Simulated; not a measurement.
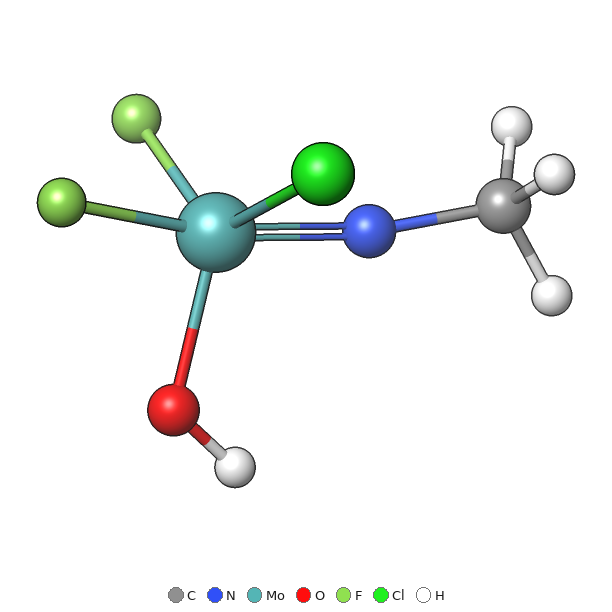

Starting geometry of the run.

Input:

```yaml
crystal:
  periodic: [false, false, false]
  atoms:
    - {symbol: C, position_ang: [0.992741, -1.522595, -0.565639]}
    - {symbol: N, position_ang: [0.118824, -0.456466, -0.292737]}
    - {symbol: Mo, position_ang: [-0.511078, 1.089850, 0.114926]}
    - {symbol: O, position_ang: [-1.885102, 0.597626, 1.238958]}
    - {symbol: F, position_ang: [-0.977544, 1.547467, -1.605293]}
    - {symbol: F, position_ang: [-0.819969, 2.925786, 0.507417]}
    - {symbol: Cl, position_ang: [1.491520, 1.512461, 1.144536]}
    - {symbol: H, position_ang: [1.129167, -1.641741, -1.645406]}
    - {symbol: H, position_ang: [1.965602, -1.309413, -0.104024]}
    - {symbol: H, position_ang: [0.602351, -2.458193, -0.152056]}
    - {symbol: H, position_ang: [-2.041112, -0.341683, 1.380119]}
basis:
  gaussian: {orbitals: def2-SVP}
hamiltonian: {xc: {name: PBE}}
md: {timestep: 0.5 fs, n_steps: 20, ensemble: nvt_nose_hoover, temperature: 500, initial_velocities: maxwell_boltzmann, seed: 745}
```

It was started with:

```sh
dft run in.yaml --threads 4 --pin off --events-out ev --progress --plain --max-ram 11315MiB
```

Output (its end):

```
mean field -24430.22126936 eV, -897.7940722501 hartree, gradient 2.7e-5 eV, S^2 0.000000; 1 other end points of the search recorded, 0 dependent functions left out
the calculation of the forces begins
reference -24430.22134174 eV, -897.7940749103 hartree; 37, 37 occupied and 102, 102 virtual orbitals, 1499 factors
md step    20: t =    10.00 fs  T =   259.0 K  F+E_penalty+E_count = -24430.22126936 eV  E_kin = 0.301339 eV  conserved = -24429.92061670 eV  (37 SCF iters)
Total energy: -24430.22134174 eV, -897.7940749103 hartree
Atom 0 at     1.019233    -1.513413    -0.575560 Å, force     0.128847     0.295720     0.782132 eV/Å
Atom 1 at     0.081175    -0.517214    -0.308611 Å, force    -0.099987     0.738195     0.569596 eV/Å
Atom 2 at    -0.498708     1.098247     0.104421 Å, force     0.658466     0.092382    -0.224018 eV/Å
Atom 3 at    -1.877017     0.670328     1.204045 Å, force    -0.730195    -0.959038     1.106294 eV/Å
Atom 4 at    -1.038474     1.485360    -1.581554 Å, force    -0.352652     0.593840    -1.374770 eV/Å
Atom 5 at    -0.820888     2.940703     0.542947 Å, force     0.057733    -0.041281    -0.270806 eV/Å
Atom 6 at     1.476089     1.498862     1.169604 Å, force     0.698472     0.004755     0.250665 eV/Å
Atom 7 at     1.245511    -1.555145    -1.607661 Å, force     0.167596    -0.165328    -2.155807 eV/Å
Atom 8 at     1.984452    -1.240406    -0.134530 Å, force     0.530822     0.186372     0.658403 eV/Å
Atom 9 at     0.763911    -2.519055    -0.257809 Å, force    -0.443412    -0.735953     0.440607 eV/Å
Atom 10 at    -1.727773    -0.287228     1.372864 Å, force    -0.615690    -0.009665     0.217704 eV/Å
Dipole moment:     0.201531    -1.151943    -0.067004 e Å
```

The run converged.

The run behind this (11 atoms in its input) took 18 s (wall time) on 4 threads of AMD EPYC 9R45. The host was shared, so the time is rough. The program was a development build.
